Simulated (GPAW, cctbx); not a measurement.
# Structure factors of PdTe by PBE, LDA, RPBE and r²SCAN

PdTe in the hexagonal space group P6₃/mmc, a = 3.711 Å and c = 7.333 Å. The same cell was run with PBE, LDA, RPBE and r²SCAN in GPAW, and the bars show how far three structure factors of the conventional cell lie from those by PBE. The geometry is the one relaxed with PBE. Core electrons are frozen as in free atoms, for r²SCAN as in those by PBE.

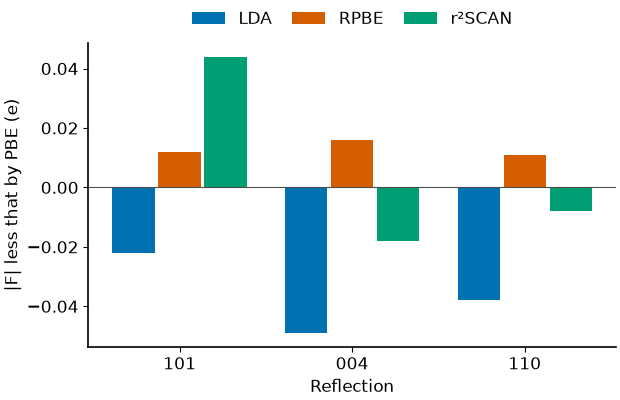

| functional | F(101) (e) | F(004) (e) | F(110) (e) |
| --- | --- | --- | --- |
| PBE | 67.274 | 140.614 | 141.333 |
| LDA | 67.252 | 140.565 | 141.295 |
| RPBE | 67.286 | 140.630 | 141.344 |
| r²SCAN | 67.318 | 140.596 | 141.325 |

The largest difference is −0.049 e, by LDA on 004. For comparison, bonding itself changes |F| of 004 by −0.332 e with PBE, so the choice of functional is a small correction to it.

Values given without a source come from calculations.

Wall times of the underlying runs (TePd), on shared hosts:

| program | run | level | atoms | k-mesh | cutoff | hardware | runs | wall time |
| --- | --- | --- | --- | --- | --- | --- | --- | --- |
| GPAW | SCF and density | PBE | 4 | 7×7×3 | 450 eV | 4 MPI ranks of Arm Neoverse V1 | 1 | 9.7 s |
| cctbx | structure factors | – | – | – | – | 1 thread of Arm Neoverse V1 | 3 | 0.31 to 0.33 s each |
| GPAW | SCF and density | LDA | 4 | 7×7×3 | 450 eV | 4 MPI ranks of Arm Neoverse V1 | 1 | 9.6 s |
| GPAW | SCF and density | RPBE | 4 | 7×7×3 | 450 eV | 4 MPI ranks of Arm Neoverse V1 | 1 | 9.7 s |
| GPAW | SCF and density | r2SCAN | 4 | 7×7×3 | 450 eV | 4 MPI ranks of Arm Neoverse V1 | 1 | 21 s |

Each time is that of one step. Some steps read the files of earlier runs, which need not all be listed here.
